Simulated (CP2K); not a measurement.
# GFN1-xTB run of CH6N+ (methanamine, conjugate acid)

Aim: the energy change on altering one bond length of CH6N+ (methanamine, conjugate acid) at GFN1-xTB, from 2 runs. 

Program for the calculation: CP2K 2026.2.

4 further runs of the same task are left out: 4 that didn't finish.

## (1) The structure to begin with

The species is CH6N+ (8 atoms), meant as a singlet with charge +1. SMILES: `C[NH3+]`. Geometry: relaxed at PBE0-D4/def2-TZVP.

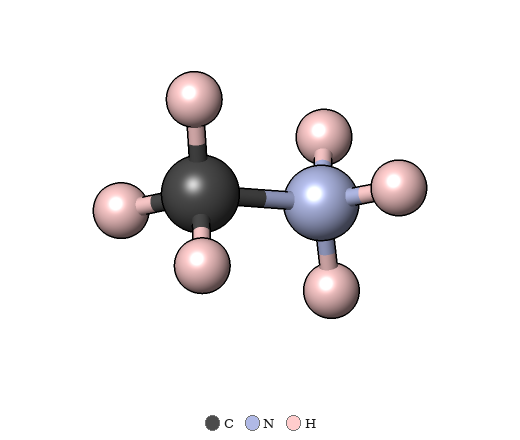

The structure, seen from a chosen angle (carbon dark grey, nitrogen light blue, hydrogen pink).

## (2) A single-point energy at GFN1-xTB

molecule.xyz

```xyz
8

C     -0.225100     0.293000    -0.663400
N      0.218700    -0.284600     0.644500
H     -0.041000    -0.440800    -1.444600
H     -1.286800     0.519400    -0.597800
H      0.345600     1.199300    -0.851500
H      0.065500     0.371300     1.413900
H      1.214900    -0.515300     0.632300
H     -0.291800    -1.142300     0.866700
```

mol.inp

```
&GLOBAL
  PROJECT_NAME mol
  RUN_TYPE ENERGY
  PRINT_LEVEL MEDIUM
&END GLOBAL

&FORCE_EVAL
  METHOD QS
  &DFT
    CHARGE 1
    MULTIPLICITY 1
    &QS
      METHOD XTB
      EPS_DEFAULT 1.0E-10
      &XTB
        GFN_TYPE 1
        CHECK_ATOMIC_CHARGES F
      &END XTB
    &END QS
    &POISSON
      PERIODIC NONE
      POISSON_SOLVER ANALYTIC
    &END POISSON
    &SCF
      SCF_GUESS ATOMIC
      EPS_SCF 1.0E-06
      MAX_SCF 40
      &OT ON
        MINIMIZER DIIS
        PRECONDITIONER FULL_ALL
      &END OT
      &OUTER_SCF
        EPS_SCF 1.0E-06
        MAX_SCF 10
      &END OUTER_SCF
    &END SCF
    &PRINT
      &MOMENTS
        PERIODIC F
        REFERENCE COM
        MAX_MOMENT 1
      &END MOMENTS
      &MO_CUBES
        NLUMO 1
        NHOMO -1
        WRITE_CUBE F
      &END MO_CUBES
      &HIRSHFELD OFF
      &END HIRSHFELD
    &END PRINT
  &END DFT
  &SUBSYS
    &CELL
      ABC [angstrom] 14.5 14.3 14.9
      PERIODIC NONE
    &END CELL
    &TOPOLOGY
      COORD_FILE_NAME molecule.xyz
      COORD_FILE_FORMAT XYZ
      &CENTER_COORDINATES
      &END CENTER_COORDINATES
    &END TOPOLOGY
  &END SUBSYS
&END FORCE_EVAL
```

The run is started by

```console
OMP_NUM_THREADS=1 cp2k.psmp mol.inp > mol.out
```

The program printed:

```text
CP2K| version string:                                       CP2K version 2026.2
[...]
 GLOBAL| Method name                                                        CP2K
[...]
 GLOBAL| Run type                                                         ENERGY
[...]
                             - Atoms:                                          8
[...]
                             - Spherical basis functions:                     20
[...]
 Number of electrons:                                                         14
[...]
     1 OT DIIS     0.15E+00    0.0     0.02450694        -8.0935640742 -8.09E+00
[...]
     7 OT DIIS     0.15E+00    0.0     0.00000070        -8.0995485041 -2.39E-10
  *** SCF run converged in     7 steps ***
[...]
 TB_DIPOLE| Moment [Debye]          0.59258300      -0.77107887       1.74597752
 TB_DIPOLE| Derivative [a.u.]       0.00000000       0.00000000       0.00000000
[...]
 ENERGY| Total FORCE_EVAL ( QS ) energy [hartree]             -8.099548504103634
[...]
```

It took 1.3 s on 1 thread of AMD EPYC 9R14 (Zen 4), shared host; peak memory 0.2 GiB.

## (3) The distorted shape

molecule.xyz

```xyz
8

C     -1.022015     0.477550    -0.653641
N     -0.578215    -0.100050     0.654259
H     -0.837915    -0.256250    -1.434841
H     -2.083715     0.703950    -0.588041
H     -0.451315     1.383850    -0.841741
H     -0.731415     0.555850     1.423659
H      1.214900    -0.515300     0.632300
H     -1.088715    -0.957750     0.876459
```

run.inp

```
&GLOBAL
   PROJECT_NAME run
   RUN_TYPE ENERGY
   PRINT_LEVEL MEDIUM
&END GLOBAL
&FORCE_EVAL
   METHOD Quickstep
   &DFT
      CHARGE 1
      &QS
         METHOD XTB
         EPS_DEFAULT 1.0E-10
         &XTB
            GFN_TYPE 1
            CHECK_ATOMIC_CHARGES F
         &END XTB
      &END QS
      &POISSON
         PERIODIC NONE
         POISSON_SOLVER ANALYTIC
      &END POISSON
      &SCF
         SCF_GUESS ATOMIC
         EPS_SCF 1.0E-06
         MAX_SCF 40
         &OT
            MINIMIZER DIIS
            PRECONDITIONER FULL_ALL
         &END OT
         &OUTER_SCF
            EPS_SCF 1.0E-06
            MAX_SCF 10
         &END OUTER_SCF
      &END SCF
      &PRINT
         &MOMENTS
            PERIODIC F
            REFERENCE COM
            MAX_MOMENT 1
         &END MOMENTS
         &MO_CUBES
            NLUMO 1
            NHOMO -1
            WRITE_CUBE F
         &END MO_CUBES
         &HIRSHFELD OFF
         &END HIRSHFELD
      &END PRINT
   &END DFT
   &SUBSYS
      &CELL
         ABC 15.3 14.3 14.9
         PERIODIC NONE
      &END CELL
      &TOPOLOGY
         COORD_FILE_NAME molecule.xyz
         COORD_FILE_FORMAT XYZ
         &CENTER_COORDINATES
         &END CENTER_COORDINATES
      &END TOPOLOGY
   &END SUBSYS
&END FORCE_EVAL
```

The run is started by

```console
OMP_NUM_THREADS=1 cp2k.psmp -i run.inp -o run.out
```

The program printed:

```text
CP2K| version string:                                       CP2K version 2026.2
[...]
 GLOBAL| Method name                                                        CP2K
[...]
 GLOBAL| Run type                                                         ENERGY
[...]
                             - Atoms:                                          8
[...]
                             - Spherical basis functions:                     20
[...]
 Number of electrons:                                                         14
[...]
     1 OT DIIS     0.15E+00    0.0     0.04922427        -7.9592192586 -7.96E+00
[...]
     9 OT DIIS     0.15E+00    0.0     0.00000014        -7.9716387774 -1.59E-11
  *** SCF run converged in     9 steps ***
[...]
 TB_DIPOLE| Moment [Debye]          1.95452820      -1.08153263       1.71552149
 TB_DIPOLE| Derivative [a.u.]       0.00000000       0.00000000       0.00000000
[...]
 ENERGY| Total FORCE_EVAL ( QS ) energy [hartree]             -7.971638777416728
[...]
```

Run time: 1.3 s. Hardware: 1 thread of AMD EPYC 9R14 (Zen 4), shared host; peak memory 0.19 GiB.

## (4) What came out

At GFN1-xTB:

| quantity | value |
| --- | --- |
| first shape: total energy | -8.09955 Eh |
| first shape: HOMO energy | -20.40 eV |
| first shape: dispersion energy | -3.53 kJ/mol |
| distorted shape: total energy | -7.97164 Eh |
| distorted shape: HOMO energy | -19.61 eV |
| distorted shape: dispersion energy | -3.83 kJ/mol |
| energy change with the N2–H7 bond stretched from 1.023 to 1.841 Å | 3.481 eV |

What this shows: With the N2–H7 bond stretched from 1.023 to 1.841 Å the energy rises by 3.48 eV (80 kcal/mol). The first shape isn't relaxed at this level, so the change isn't measured from a minimum.
